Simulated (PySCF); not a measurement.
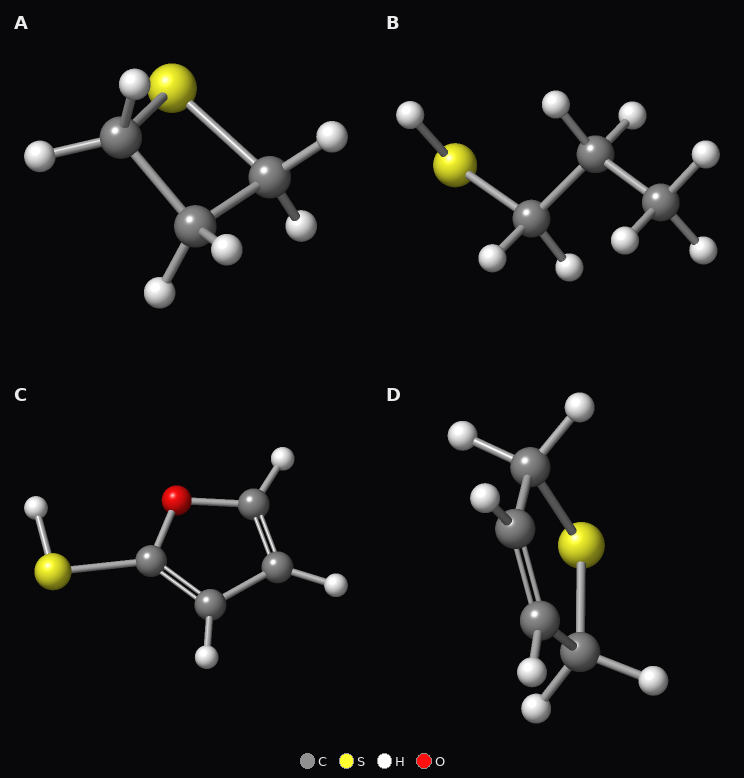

(Drawn from a calculation with PySCF.)

Question: Which panel belongs to which SMILES?
(1) C1=CCSC1
(2) Sc1ccco1
(3) C1CSC1
(4) CCCS

Answer: A is (3), B is (4), C is (2), D is (1).

Run times: 4 timed runs behind this (inputs of 10 to 12 atoms) needed 11 to 21 s of wall time each, on one thread of Arm Neoverse V2 (where recorded). Some hosts were shared with other jobs.
